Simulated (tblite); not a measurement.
# CH2Cl3Si (SMILES [CH2][Si](Cl)(Cl)Cl) at GFN1-xTB (GBSA toluene)

What is the vertical doublet–quartet gap of CH2Cl3Si at GFN1-xTB (GBSA toluene)? Input form: an ASE script.

Program for the calculation: tblite 0.8.0.

6 further runs of the same task are left out: 6 set aside as unsound or not needed.

### 1 The system as given

CH2Cl3Si: 7 atoms, total charge 0, spin state doublet. SMILES: `[CH2][Si](Cl)(Cl)Cl`. The coordinates come from a PBE0-D4/def2-TZVP relaxation.

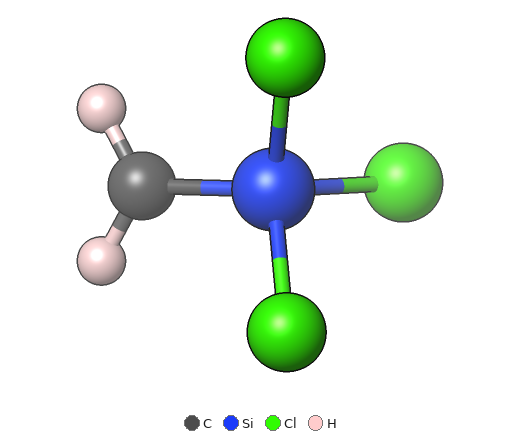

Viewed from a chosen angle; carbon dark grey, silicon blue, chlorine green, hydrogen pink.

### 2 A single-point energy at GFN1-xTB (GBSA toluene)

molecule.xyz

```xyz
7

C     -0.226900     0.723200     0.889000
Si     0.146000    -0.402200    -0.487200
Cl     1.325400    -1.931400     0.156200
Cl    -1.559900    -1.206300    -1.264000
Cl     1.101300     0.602800    -1.977500
H     -0.290500     0.371000     1.912600
H     -0.434000     1.775000     0.725100
```

calc.py

```python
import json
import numpy as np
from ase.io import read
from tblite.ase import TBLite
from ase.units import kcal, mol as mol_
from ase.units import Debye

mol = read("molecule.xyz")
start = mol.get_positions()

mol.calc = TBLite(
    method="GFN1-xTB",
    charge=0,
    multiplicity=2,
    spin_polarization=1.0,
    solvation=("gbsa", "toluene"),
)
print(f"Energy: {mol.get_potential_energy() / (kcal / mol_):.6f} kcal/mol")
print(f"Dipole: {np.linalg.norm(mol.get_dipole_moment()) / Debye:.4f} D")
for a, q in zip(mol, mol.get_charges()):
    print(f"{a.symbol}{a.index + 1} {q:+.4f}")
json.dump(dict(energy=mol.get_potential_energy(), forces=mol.get_forces().tolist(), dipole=mol.get_dipole_moment().tolist(), charges=mol.get_charges().tolist(),
               symbols=mol.get_chemical_symbols(), start=start.tolist(), final=mol.positions.tolist()), open("results.json", "w"))
```

Launch:

```
$ python calc.py
```

Output:

```text
------------------------------------------------------------
  cycle        total energy    energy error   density error
------------------------------------------------------------
      1     -17.94703049300  -1.8026962E+01   3.9236118E-01
      2     -17.94883485181  -1.8043588E-03   2.3577998E-01
      3     -17.94737904127   1.4558105E-03   3.0012563E-02
      4     -17.94782469578  -4.4565451E-04   2.8324859E-02
      5     -17.94828973272  -4.6503694E-04   2.0068779E-02
      6     -17.95018328496  -1.8935522E-03   7.1929062E-03
      7     -17.95037970524  -1.9642028E-04   2.5593625E-03
      8     -17.95040649829  -2.6793046E-05   2.4830319E-04
      9     -17.95040674796  -2.4967024E-07   7.6234640E-05
     10     -17.95040676354  -1.5584732E-08   4.9826256E-05
     11     -17.95040677545  -1.1908757E-08   8.1803432E-06
------------------------------------------------------------

 total:                                   0.010 sec
Energy: -11264.050312 kcal/mol
Dipole: 2.4160 D
C1 -0.1113
Si2 +0.3719
Cl3 -0.1254
Cl4 -0.1184
Cl5 -0.1252
H6 +0.0542
H7 +0.0542
```

Wall time 0.64 s (1 thread of Arm Neoverse V1, shared host).

### 3 The quartet at the same level

molecule.xyz is that of step 2.

xtb_job.py

```python
import json
import numpy as np
from ase.io import read
from tblite.ase import TBLite
from ase.units import Debye

mol = read("molecule.xyz")
start = mol.get_positions()

mol.calc = TBLite(
    method="GFN1-xTB",
    multiplicity=4,
    spin_polarization=1.0,
    solvation=("gbsa", "toluene"),
)
print(f"E: {mol.get_potential_energy():.6f} eV")
print(f"Dipole: {np.linalg.norm(mol.get_dipole_moment()) / Debye:.4f} D")
print("Charges:", np.round(mol.get_charges(), 4))
json.dump(dict(energy=mol.get_potential_energy(), forces=mol.get_forces().tolist(), dipole=mol.get_dipole_moment().tolist(), charges=mol.get_charges().tolist(),
               symbols=mol.get_chemical_symbols(), start=start.tolist(), final=mol.positions.tolist()), open("results.json", "w"))
```

Launch:

```
$ python xtb_job.py
```

Output:

```text
------------------------------------------------------------
  cycle        total energy    energy error   density error
------------------------------------------------------------
      1     -17.63111086336  -1.7711042E+01   3.9318500E-01
      2     -17.58892789660   4.2182967E-02   2.6771424E-01
      3     -17.58287276561   6.0551310E-03   1.8278471E-01
      4     -17.61937697390  -3.6504208E-02   1.0196486E-01
      5     -17.62822547689  -8.8485030E-03   8.8644295E-02
      6     -17.63444799923  -6.2225223E-03   7.5094238E-02
      7     -17.64758896484  -1.3140966E-02   3.0184427E-02
      8     -17.64826030487  -6.7134003E-04   2.6788945E-02
      9     -17.64966314437  -1.4028395E-03   9.8539636E-03
     10     -17.64947974528   1.8339908E-04   1.1921103E-02
     11     -17.64975997829  -2.8023300E-04   6.7930147E-03
     12     -17.64989525753  -1.3527924E-04   1.4945911E-03
     13     -17.64989349500   1.7625298E-06   1.6806457E-03
     14     -17.64990176499  -8.2699971E-06   2.5779427E-04
     15     -17.64990196618  -2.0118539E-07   5.0063267E-05
     16     -17.64990192400   4.2178826E-08   1.2447450E-04
     17     -17.64990197363  -4.9629193E-08   6.3694511E-06
------------------------------------------------------------

 total:                                   0.014 sec
E: -480.278296 eV
Dipole: 3.6033 D
Charges: [ 0.0415  0.3294 -0.1269 -0.1173 -0.1266  0.0006 -0.0007]
```

It took 0.65 s on 1 thread of Arm Neoverse V1, shared host.

### 4 What came out

At GFN1-xTB (GBSA toluene):

| quantity | value |
| --- | --- |
| doublet: total energy | -17.95041 Eh |
| doublet: dipole moment | 2.42 D |
| doublet: largest force on an atom | 1.187 eV/Å |
| quartet: total energy | -17.64990 Eh |
| quartet: dipole moment | 3.60 D |
| quartet: largest force on an atom | 2.554 eV/Å |
| vertical energy of the quartet above the doublet | 8.177 eV |

At this shape the quartet lies 8.18 eV (189 kcal/mol) above the doublet. The largest force (doublet) is 1.19 eV/Å: the shape isn't a stationary point for this species at this level.
